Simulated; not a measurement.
# The band structure of 1T-BiTeI monolayer

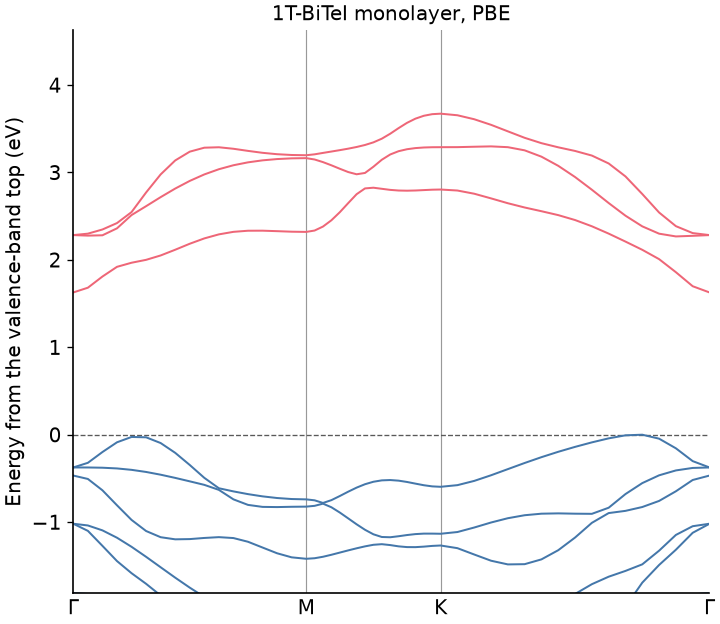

1T-BiTeI monolayer, with a = 4.339 Å in the plane. The bands below were calculated with the PBE functional (a plane-wave cutoff of 420 eV and 12 × 12 × 1 k-points). Zero is the top of the valence band.

Along this path the valence-band top lies between Γ and K (about 25 % of the way from Γ) and the conduction-band bottom at Γ. That makes an indirect gap of 1.63 eV. Vertical transitions start at 1.99 eV, between Γ and M (about 25 % of the way from Γ). Gaps from PBE tend to fall short of measured ones, often by a third or more. Spin–orbit coupling is left out.

| point | highest filled (eV) | lowest empty (eV) | difference (eV) |
| --- | --- | --- | --- |
| Γ | −0.37 | 1.63 | 2.00 |
| M | −0.74 | 2.32 | 3.06 |
| K | −0.60 | 2.80 | 3.40 |

Measured cost: 15 s on 2 threads of Intel Xeon Platinum 8488C (Sapphire Rapids), shared host (SCF, bands and DOS, PBE-D3(BJ), BiTeI, 3 atoms, k-mesh 12×12×1, cutoff 420 eV).
